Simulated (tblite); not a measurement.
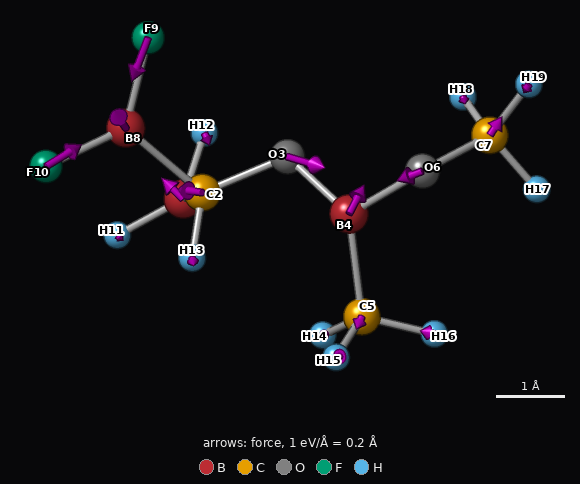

Starting geometry of C3H9B3F2O2 with the computed forces as purple arrows. A ball-and-stick model, seen at a tilt.

Theory: GFN2-xTB geometry optimisation, gas phase (tblite). 

Is this structure relaxed? If not, where do the atoms go?

It isn't relaxed: the largest force vector, on an O atom, is 4.23 eV/Å. The final displacements have little in common with the starting forces (cosine between the two patterns 0.17). Over 227 geometry steps the energy falls by 217.3 kJ/mol. The largest moves after the best rigid fit, 2.00 Å, are those of H atoms. By element the largest moves are H 2.00 Å, F 0.96 Å, O 0.82 Å, B 0.77 Å, C 0.76 Å. Some distances before and after: B–F 1.453 → 1.321 Å, B–F 1.438 → 1.310 Å, B–O 1.459 → 1.355 Å, C–O 1.374 → 1.430 Å. Bond angles that change, for instance: B–O–C 113.6° → 123.8°, B–C–O 106.6° → 115.0°, C–O–B 113.8° → 122.1°. Among other motions, groups turn about C–O by about 140°, B–O by about 100°, C–O by about 75°.

Time and hardware: the GFN2-xTB geometry optimisation behind this (19 atoms in its input) took 2.7 s on one thread of Arm Neoverse N1, with a peak memory of 0.18 GiB. The host was shared with other jobs.
